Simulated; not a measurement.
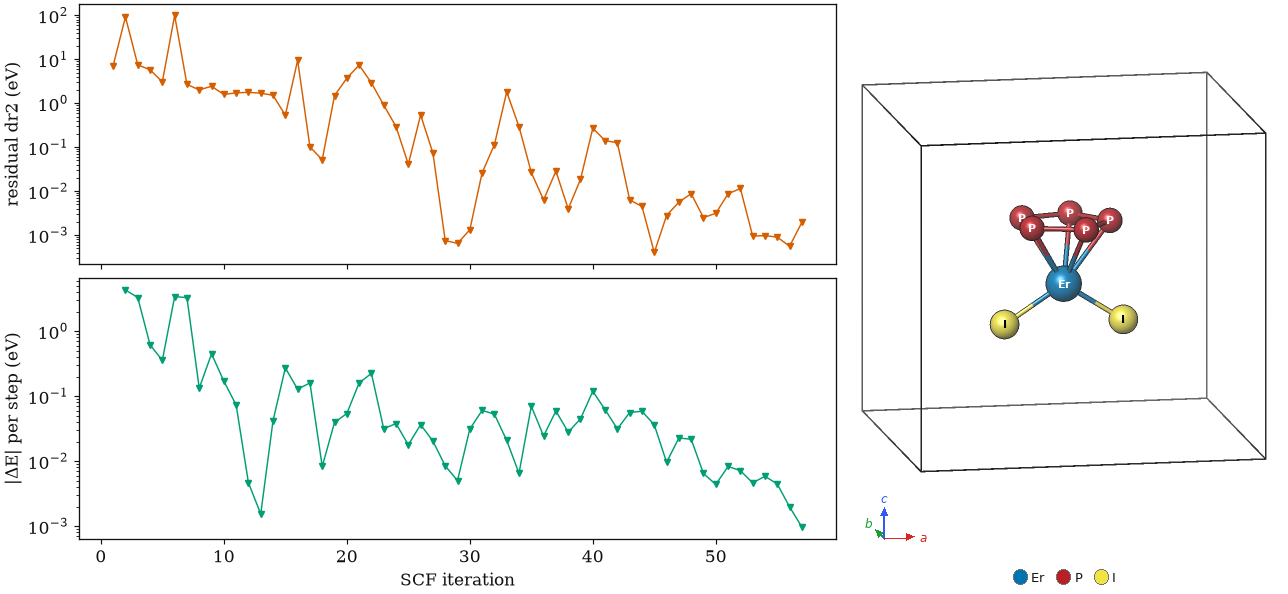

Beside the plot: the structure.

The plot shows the SCF iterations of a calculation: density residual dr2, step-to-step change of the Harris–Foulkes energy.

Program: an electronic-structure code.

```
crystal:
  lattice:
    - [13.74, 0.0, 0.0]
    - [0.0, 12.44, 0.0]
    - [0.0, 0.0, 13.02]
  atoms:
    - { symbol: Er, position: [0.49914556, 0.49989148, 0.46411598], spin: 3.0, spin_axis: [0.0, 0.0, 1.0] }
    - { symbol: P, position: [0.63315357, 0.49989148, 0.65314055] }
    - { symbol: P, position: [0.54084207, 0.63804662, 0.65346006] }
    - { symbol: P, position: [0.39293741, 0.5857492, 0.65410829] }
    - { symbol: P, position: [0.39293741, 0.41403457, 0.65410829] }
    - { symbol: P, position: [0.54084207, 0.36173633, 0.65346006] }
    - { symbol: I, position: [0.67226929, 0.49989148, 0.34795929] }
    - { symbol: I, position: [0.32751092, 0.49989148, 0.34562212] }
basis:
  ecutwfc: 420
  ecutrho_ratio: 4
kpoints:
  mp_grid: { grid: [1, 1, 1] }
hamiltonian:
  xc: pbe
  hubbard: { sites: [{ species: Er, l: f, u_eff: 5.0 }] }
scf:
  occupations: { method: gaussian, width: 0.01 }
output:
  forces: true
  eigenvalues: true
  populations: true
  hubbard: { sites: [{ species: Er, l: f }] }
magnetization:
  noncollinear: true
  spin_orbit: true
```

Command:
```bash
dft run input.yaml --threads 4 --pin off --max-ram 8192MiB --backend cpu --events-out ev --progress --plain --runs-dir out
```

### Was self-consistency reached?

It was still iterating, at step 57, when the time limit ended it. The residual wanders between about 4 × 10⁻⁴ and 0.012 over the last 15 steps, with no lasting fall. The program keeps the magnetisation out of the quasi-Newton mixer until iteration 5 and then restarts the mixer with it.

Timing: the run behind this (8 atoms in its input) was stopped at its time limit after 5.5 min of wall time on 4 threads of Intel Xeon Platinum 8488C (Sapphire Rapids), with a peak memory of 4.8 GiB. The host was shared with other jobs. The program was a development build.
